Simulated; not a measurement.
# Run report: TiHClOF$_{2}$, molecular dynamics (part 1 of 2)

TiHClOF$_{2}$, computed with RKS r2SCAN-D4/def2-SVP.

It belongs to a series of runs on one base structure; here: dynamics from the last frame of an earlier run.

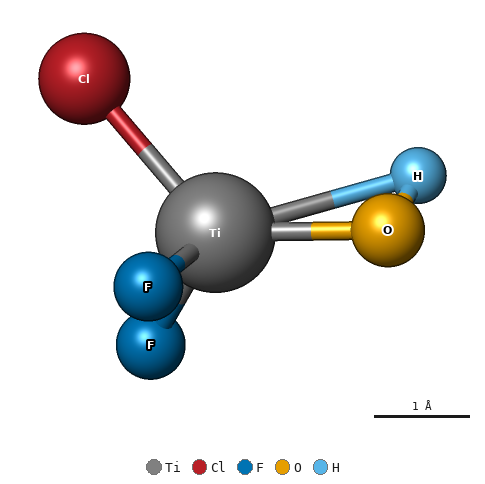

Fig. 1: The structure as given in the input (ball-and-stick view, seen at a tilt). Sticks mark near contacts. Bond lengths as drawn: Cl–Ti 2.17 Å, F–Ti 1.70 to 1.74 Å, H–O 0.94 Å, H–Ti 2.23 Å and O–Ti 1.86 Å.

The input
```yaml
crystal:
  periodic: [false, false, false]
  atoms:
    - { symbol: Ti, position_ang: [-0.048152, -0.191811, 0.115819] }
    - { symbol: Cl, position_ang: [0.340208, 0.247483, 2.209597] }
    - { symbol: F, position_ang: [1.543938, 0.147432, -0.486623] }
    - { symbol: F, position_ang: [-0.775001, 1.274758, -0.336515] }
    - { symbol: O, position_ang: [-1.162816, -1.45672, -0.679869] }
    - { symbol: H, position_ang: [-0.926217, -2.219499, -0.186111] }
basis:
  gaussian: { orbitals: def2-SVP }
hamiltonian:
  xc: r2scan
  dispersion: d4
md:
  timestep: 0.5
  n_steps: 100
  ensemble: nvt_langevin
  temperature: 100.0
  initial_velocities: maxwell_boltzmann
  seed: 961479
  friction: 0.005
  temperature_schedule:
    - { n_steps: 25, end_temperature: 100.0 }
    - { n_steps: 75, end_temperature: 10.0 }
```

Run on 2 threads of Arm Neoverse V2, 24 GiB of memory available, shared host.

Run as:
```bash
dft run input.yaml --threads 2 --pin off --max-ram 3072MiB --backend cpu --events-out ev --progress --plain --runs-dir out
```

Log
```
Engine: dft, aarch64-unknown-linux-gnu
Functional definition: r2SCAN
  parameter k0 = 0.174
  parameter k1 = 0.065
  parameter a1 = 4.9479
  exchange = r2scan_x(k0 = k0, k1 = k1, a1 = a1)
  correlation = r2scan_c
1072 factors; their error is unknown
mean field evaluation 1: about -43114.5063 eV, gradient 7.5e1 eV
mean field evaluation 2: about -42722.9962 eV, gradient 4.4e2 eV
mean field evaluation 4: about -43121.2493 eV, gradient 4.0e1 eV
mean field evaluation 8: about -43124.5880 eV, gradient 3.2e-1 eV
mean field evaluation 16: about -43124.5479 eV, gradient 3.8e-4 eV
mean field -43124.54792779 eV, -1584.7979054779 hartree, gradient 3.9e-5 eV, S^2 0.000000; 0 other end points of the search recorded, 0 dependent functions left out
the calculation of the forces begins
reference -43124.54797583 eV, -1584.7979072434 hartree; 33, 33 occupied and 63, 63 virtual orbitals, 1072 factors
md step     0: t =     0.00 fs  T =    83.3 K (target 100.0 K)  F+E_penalty+E_count = -43124.57934680 eV  E_kin = 0.064630 eV  (31 SCF iters)
these checks for a lower state are left out or cut short: starts, cluster_reference, orbital_swaps, neighbouring_geometries, increment
1072 factors; their error is unknown
mean field -43124.56409328 eV, -1584.7984995485 hartree, gradient 2.1e-5 eV, S^2 0.000000; 0 other end points of the search recorded, 0 dependent functions left out
the calculation of the forces begins
reference -43124.56414128 eV, -1584.7985013127 hartree; 33, 33 occupied and 63, 63 virtual orbitals, 1072 factors
md step     1: t =     0.50 fs  T =    98.5 K (target 100.0 K)  F+E_penalty+E_count = -43124.59550890 eV  E_kin = 0.076431 eV  (35 SCF iters)
[... from here on the SCF iterations and repeated set-up lines of each step are left out, up to the last step ...]
md step     2: t =     1.00 fs  T =   122.0 K (target 100.0 K)  F+E_penalty+E_count = -43124.61326672 eV  E_kin = 0.094608 eV  (35 SCF iters)
md step     3: t =     1.50 fs  T =   141.3 K (target 100.0 K)  F+E_penalty+E_count = -43124.62508045 eV  E_kin = 0.109606 eV  (35 SCF iters)
md step     4: t =     2.00 fs  T =   142.1 K (target 100.0 K)  F+E_penalty+E_count = -43124.62739999 eV  E_kin = 0.110219 eV  (34 SCF iters)
md step     5: t =     2.50 fs  T =   131.9 K (target 100.0 K)  F+E_penalty+E_count = -43124.62252293 eV  E_kin = 0.102262 eV  (35 SCF iters)
md step     6: t =     3.00 fs  T =   128.3 K (target 100.0 K)  F+E_penalty+E_count = -43124.61599047 eV  E_kin = 0.099489 eV  (34 SCF iters)
md step     7: t =     3.50 fs  T =   120.9 K (target 100.0 K)  F+E_penalty+E_count = -43124.61520363 eV  E_kin = 0.093736 eV  (35 SCF iters)
md step     8: t =     4.00 fs  T =   131.7 K (target 100.0 K)  F+E_penalty+E_count = -43124.62523491 eV  E_kin = 0.102123 eV  (35 SCF iters)
md step     9: t =     4.50 fs  T =   158.4 K (target 100.0 K)  F+E_penalty+E_count = -43124.64599293 eV  E_kin = 0.122853 eV  (35 SCF iters)
md step    10: t =     5.00 fs  T =   194.8 K (target 100.0 K)  F+E_penalty+E_count = -43124.67463694 eV  E_kin = 0.151055 eV  (34 SCF iters)
md step    11: t =     5.50 fs  T =   232.5 K (target 100.0 K)  F+E_penalty+E_count = -43124.70675318 eV  E_kin = 0.180286 eV  (35 SCF iters)
md step    12: t =     6.00 fs  T =   267.9 K (target 100.0 K)  F+E_penalty+E_count = -43124.73644192 eV  E_kin = 0.207751 eV  (34 SCF iters)
md step    13: t =     6.50 fs  T =   293.3 K (target 100.0 K)  F+E_penalty+E_count = -43124.75788975 eV  E_kin = 0.227497 eV  (34 SCF iters)
md step    14: t =     7.00 fs  T =   315.5 K (target 100.0 K)  F+E_penalty+E_count = -43124.76924617 eV  E_kin = 0.244670 eV  (34 SCF iters)
md step    15: t =     7.50 fs  T =   327.6 K (target 100.0 K)  F+E_penalty+E_count = -43124.77420892 eV  E_kin = 0.254075 eV  (33 SCF iters)
md step    16: t =     8.00 fs  T =   334.3 K (target 100.0 K)  F+E_penalty+E_count = -43124.78148005 eV  E_kin = 0.259233 eV  (33 SCF iters)
md step    17: t =     8.50 fs  T =   367.9 K (target 100.0 K)  F+E_penalty+E_count = -43124.80050656 eV  E_kin = 0.285325 eV  (34 SCF iters)
md step    18: t =     9.00 fs  T =   407.0 K (target 100.0 K)  F+E_penalty+E_count = -43124.83240595 eV  E_kin = 0.315665 eV  (33 SCF iters)
md step    19: t =     9.50 fs  T =   461.3 K (target 100.0 K)  F+E_penalty+E_count = -43124.87016838 eV  E_kin = 0.357730 eV  (34 SCF iters)
md step    20: t =    10.00 fs  T =   478.7 K (target 100.0 K)  F+E_penalty+E_count = -43124.90284884 eV  E_kin = 0.371251 eV  (34 SCF iters)
md step    21: t =    10.50 fs  T =   510.7 K (target 100.0 K)  F+E_penalty+E_count = -43124.92276607 eV  E_kin = 0.396104 eV  (34 SCF iters)
md step    22: t =    11.00 fs  T =   517.2 K (target 100.0 K)  F+E_penalty+E_count = -43124.92919931 eV  E_kin = 0.401102 eV  (35 SCF iters)
md step    23: t =    11.50 fs  T =   516.1 K (target 100.0 K)  F+E_penalty+E_count = -43124.92735161 eV  E_kin = 0.400277 eV  (32 SCF iters)
md step    24: t =    12.00 fs  T =   519.7 K (target 100.0 K)  F+E_penalty+E_count = -43124.92459712 eV  E_kin = 0.403094 eV  (32 SCF iters)
md step    25: t =    12.50 fs  T =   519.6 K (target 100.0 K)  F+E_penalty+E_count = -43124.92752582 eV  E_kin = 0.402989 eV  (33 SCF iters)
md step    26: t =    13.00 fs  T =   520.1 K (target 99.4 K)  F+E_penalty+E_count = -43124.94078936 eV  E_kin = 0.403392 eV  (33 SCF iters)
md step    27: t =    13.50 fs  T =   553.7 K (target 98.2 K)  F+E_penalty+E_count = -43124.96578540 eV  E_kin = 0.429405 eV  (32 SCF iters)
md step    28: t =    14.00 fs  T =   596.3 K (target 97.0 K)  F+E_penalty+E_count = -43124.99888677 eV  E_kin = 0.462458 eV  (33 SCF iters)
md step    29: t =    14.50 fs  T =   632.3 K (target 95.8 K)  F+E_penalty+E_count = -43125.03344398 eV  E_kin = 0.490399 eV  (32 SCF iters)
md step    30: t =    15.00 fs  T =   659.8 K (target 94.6 K)  F+E_penalty+E_count = -43125.06220354 eV  E_kin = 0.511688 eV  (33 SCF iters)
md step    31: t =    15.50 fs  T =   671.2 K (target 93.4 K)  F+E_penalty+E_count = -43125.07955604 eV  E_kin = 0.520527 eV  (33 SCF iters)
md step    32: t =    16.00 fs  T =   672.3 K (target 92.2 K)  F+E_penalty+E_count = -43125.08442425 eV  E_kin = 0.521407 eV  (33 SCF iters)
md step    33: t =    16.50 fs  T =   652.4 K (target 91.0 K)  F+E_penalty+E_count = -43125.08335038 eV  E_kin = 0.505977 eV  (33 SCF iters)
md step    34: t =    17.00 fs  T =   652.7 K (target 89.8 K)  F+E_penalty+E_count = -43125.08598268 eV  E_kin = 0.506223 eV  (32 SCF iters)
md step    35: t =    17.50 fs  T =   673.5 K (target 88.6 K)  F+E_penalty+E_count = -43125.09838700 eV  E_kin = 0.522364 eV  (32 SCF iters)
md step    36: t =    18.00 fs  T =   715.6 K (target 87.4 K)  F+E_penalty+E_count = -43125.11998700 eV  E_kin = 0.554961 eV  (31 SCF iters)
md step    37: t =    18.50 fs  T =   730.7 K (target 86.2 K)  F+E_penalty+E_count = -43125.14328912 eV  E_kin = 0.566727 eV  (32 SCF iters)
md step    38: t =    19.00 fs  T =   743.9 K (target 85.0 K)  F+E_penalty+E_count = -43125.15834667 eV  E_kin = 0.576943 eV  (33 SCF iters)
md step    39: t =    19.50 fs  T =   734.8 K (target 83.8 K)  F+E_penalty+E_count = -43125.16042957 eV  E_kin = 0.569851 eV  (33 SCF iters)
md step    40: t =    20.00 fs  T =   736.6 K (target 82.6 K)  F+E_penalty+E_count = -43125.15203563 eV  E_kin = 0.571261 eV  (32 SCF iters)
md step    41: t =    20.50 fs  T =   722.4 K (target 81.4 K)  F+E_penalty+E_count = -43125.14029436 eV  E_kin = 0.560280 eV  (33 SCF iters)
md step    42: t =    21.00 fs  T =   703.4 K (target 80.2 K)  F+E_penalty+E_count = -43125.13315166 eV  E_kin = 0.545563 eV  (31 SCF iters)
md step    43: t =    21.50 fs  T =   691.5 K (target 79.0 K)  F+E_penalty+E_count = -43125.13629640 eV  E_kin = 0.536312 eV  (32 SCF iters)
md step    44: t =    22.00 fs  T =   705.0 K (target 77.8 K)  F+E_penalty+E_count = -43125.15165415 eV  E_kin = 0.546759 eV  (32 SCF iters)
md step    45: t =    22.50 fs  T =   727.6 K (target 76.6 K)  F+E_penalty+E_count = -43125.17648743 eV  E_kin = 0.564281 eV  (33 SCF iters)
md step    46: t =    23.00 fs  T =   744.0 K (target 75.4 K)  F+E_penalty+E_count = -43125.20443275 eV  E_kin = 0.577029 eV  (32 SCF iters)
md step    47: t =    23.50 fs  T =   777.4 K (target 74.2 K)  F+E_penalty+E_count = -43125.22813179 eV  E_kin = 0.602886 eV  (32 SCF iters)
md step    48: t =    24.00 fs  T =   803.2 K (target 73.0 K)  F+E_penalty+E_count = -43125.24143319 eV  E_kin = 0.622933 eV  (32 SCF iters)
md step    49: t =    24.50 fs  T =   790.7 K (target 71.8 K)  F+E_penalty+E_count = -43125.24296254 eV  E_kin = 0.613233 eV  (32 SCF iters)
md step    50: t =    25.00 fs  T =   786.0 K (target 70.6 K)  F+E_penalty+E_count = -43125.23818707 eV  E_kin = 0.609568 eV  (33 SCF iters)
md step    51: t =    25.50 fs  T =   769.3 K (target 69.4 K)  F+E_penalty+E_count = -43125.23591983 eV  E_kin = 0.596670 eV  (33 SCF iters)
md step    52: t =    26.00 fs  T =   783.4 K (target 68.2 K)  F+E_penalty+E_count = -43125.24297647 eV  E_kin = 0.607568 eV  (32 SCF iters)
md step    53: t =    26.50 fs  T =   801.0 K (target 67.0 K)  F+E_penalty+E_count = -43125.25903425 eV  E_kin = 0.621190 eV  (32 SCF iters)
md step    54: t =    27.00 fs  T =   827.9 K (target 65.8 K)  F+E_penalty+E_count = -43125.27668233 eV  E_kin = 0.642079 eV  (33 SCF iters)
md step    55: t =    27.50 fs  T =   832.7 K (target 64.6 K)  F+E_penalty+E_count = -43125.28703935 eV  E_kin = 0.645790 eV  (32 SCF iters)
md step    56: t =    28.00 fs  T =   822.4 K (target 63.4 K)  F+E_penalty+E_count = -43125.28615017 eV  E_kin = 0.637817 eV  (32 SCF iters)
md step    57: t =    28.50 fs  T =   803.0 K (target 62.2 K)  F+E_penalty+E_count = -43125.27632059 eV  E_kin = 0.622760 eV  (32 SCF iters)
md step    58: t =    29.00 fs  T =   797.4 K (target 61.0 K)  F+E_penalty+E_count = -43125.26370849 eV  E_kin = 0.618410 eV  (32 SCF iters)
md step    59: t =    29.50 fs  T =   786.8 K (target 59.8 K)  F+E_penalty+E_count = -43125.25496199 eV  E_kin = 0.610249 eV  (32 SCF iters)
md step    60: t =    30.00 fs  T =   784.5 K (target 58.6 K)  F+E_penalty+E_count = -43125.25413836 eV  E_kin = 0.608455 eV  (33 SCF iters)
md step    61: t =    30.50 fs  T =   794.9 K (target 57.4 K)  F+E_penalty+E_count = -43125.26262517 eV  E_kin = 0.616475 eV  (32 SCF iters)
md step    62: t =    31.00 fs  T =   823.8 K (target 56.2 K)  F+E_penalty+E_count = -43125.27907668 eV  E_kin = 0.638896 eV  (33 SCF iters)
md step    63: t =    31.50 fs  T =   857.3 K (target 55.0 K)  F+E_penalty+E_count = -43125.29936434 eV  E_kin = 0.664884 eV  (34 SCF iters)
md step    64: t =    32.00 fs  T =   876.6 K (target 53.8 K)  F+E_penalty+E_count = -43125.31748614 eV  E_kin = 0.679831 eV  (33 SCF iters)
md step    65: t =    32.50 fs  T =   871.8 K (target 52.6 K)  F+E_penalty+E_count = -43125.32771193 eV  E_kin = 0.676114 eV  (33 SCF iters)
md step    66: t =    33.00 fs  T =   867.0 K (target 51.4 K)  F+E_penalty+E_count = -43125.32783263 eV  E_kin = 0.672388 eV  (34 SCF iters)
md step    67: t =    33.50 fs  T =   863.2 K (target 50.2 K)  F+E_penalty+E_count = -43125.31998793 eV  E_kin = 0.669497 eV  (33 SCF iters)
md step    68: t =    34.00 fs  T =   852.9 K (target 49.0 K)  F+E_penalty+E_count = -43125.31005470 eV  E_kin = 0.661463 eV  (33 SCF iters)
md step    69: t =    34.50 fs  T =   834.4 K (target 47.8 K)  F+E_penalty+E_count = -43125.30441502 eV  E_kin = 0.647116 eV  (33 SCF iters)
md step    70: t =    35.00 fs  T =   831.2 K (target 46.6 K)  F+E_penalty+E_count = -43125.30577673 eV  E_kin = 0.644614 eV  (32 SCF iters)
md step    71: t =    35.50 fs  T =   850.7 K (target 45.4 K)  F+E_penalty+E_count = -43125.31106308 eV  E_kin = 0.659804 eV  (33 SCF iters)
md step    72: t =    36.00 fs  T =   848.1 K (target 44.2 K)  F+E_penalty+E_count = -43125.31352969 eV  E_kin = 0.657730 eV  (34 SCF iters)
md step    73: t =    36.50 fs  T =   839.1 K (target 43.0 K)  F+E_penalty+E_count = -43125.30776889 eV  E_kin = 0.650754 eV  (34 SCF iters)
md step    74: t =    37.00 fs  T =   824.1 K (target 41.8 K)  F+E_penalty+E_count = -43125.29257772 eV  E_kin = 0.639115 eV  (34 SCF iters)
md step    75: t =    37.50 fs  T =   808.7 K (target 40.6 K)  F+E_penalty+E_count = -43125.27045765 eV  E_kin = 0.627161 eV  (34 SCF iters)
md step    76: t =    38.00 fs  T =   776.3 K (target 39.4 K)  F+E_penalty+E_count = -43125.24657242 eV  E_kin = 0.602076 eV  (33 SCF iters)
md step    77: t =    38.50 fs  T =   740.0 K (target 38.2 K)  F+E_penalty+E_count = -43125.22604766 eV  E_kin = 0.573951 eV  (33 SCF iters)
md step    78: t =    39.00 fs  T =   729.4 K (target 37.0 K)  F+E_penalty+E_count = -43125.21248432 eV  E_kin = 0.565681 eV  (33 SCF iters)
md step    79: t =    39.50 fs  T =   721.0 K (target 35.8 K)  F+E_penalty+E_count = -43125.20705346 eV  E_kin = 0.559183 eV  (33 SCF iters)
md step    80: t =    40.00 fs  T =   710.1 K (target 34.6 K)  F+E_penalty+E_count = -43125.20715595 eV  E_kin = 0.550695 eV  (32 SCF iters)
md step    81: t =    40.50 fs  T =   712.5 K (target 33.4 K)  F+E_penalty+E_count = -43125.20809783 eV  E_kin = 0.552566 eV  (34 SCF iters)
md step    82: t =    41.00 fs  T =   699.1 K (target 32.2 K)  F+E_penalty+E_count = -43125.20447866 eV  E_kin = 0.542166 eV  (35 SCF iters)
md step    83: t =    41.50 fs  T =   678.8 K (target 31.0 K)  F+E_penalty+E_count = -43125.19178226 eV  E_kin = 0.526416 eV  (34 SCF iters)
md step    84: t =    42.00 fs  T =   646.4 K (target 29.8 K)  F+E_penalty+E_count = -43125.16848019 eV  E_kin = 0.501354 eV  (34 SCF iters)
md step    85: t =    42.50 fs  T =   603.7 K (target 28.6 K)  F+E_penalty+E_count = -43125.13842330 eV  E_kin = 0.468242 eV  (34 SCF iters)
md step    86: t =    43.00 fs  T =   567.5 K (target 27.4 K)  F+E_penalty+E_count = -43125.10983084 eV  E_kin = 0.440094 eV  (35 SCF iters)
md step    87: t =    43.50 fs  T =   536.9 K (target 26.2 K)  F+E_penalty+E_count = -43125.09041085 eV  E_kin = 0.416419 eV  (35 SCF iters)
md step    88: t =    44.00 fs  T =   524.1 K (target 25.0 K)  F+E_penalty+E_count = -43125.08231235 eV  E_kin = 0.406456 eV  (36 SCF iters)
md step    89: t =    44.50 fs  T =   518.7 K (target 23.8 K)  F+E_penalty+E_count = -43125.08109751 eV  E_kin = 0.402290 eV  (36 SCF iters)
md step    90: t =    45.00 fs  T =   513.6 K (target 22.6 K)  F+E_penalty+E_count = -43125.07961026 eV  E_kin = 0.398330 eV  (35 SCF iters)
md step    91: t =    45.50 fs  T =   502.6 K (target 21.4 K)  F+E_penalty+E_count = -43125.07291432 eV  E_kin = 0.389795 eV  (36 SCF iters)
md step    92: t =    46.00 fs  T =   480.5 K (target 20.2 K)  F+E_penalty+E_count = -43125.06017580 eV  E_kin = 0.372691 eV  (35 SCF iters)
md step    93: t =    46.50 fs  T =   454.0 K (target 19.0 K)  F+E_penalty+E_count = -43125.04422847 eV  E_kin = 0.352123 eV  (35 SCF iters)
```

The r2SCAN-D4/def2-SVP dynamics run behind this (6 atoms in its input) took 7.2 min (wall time) on 2 threads of Arm Neoverse V2. The machine was shared, so the time is rough. The program was a development build.
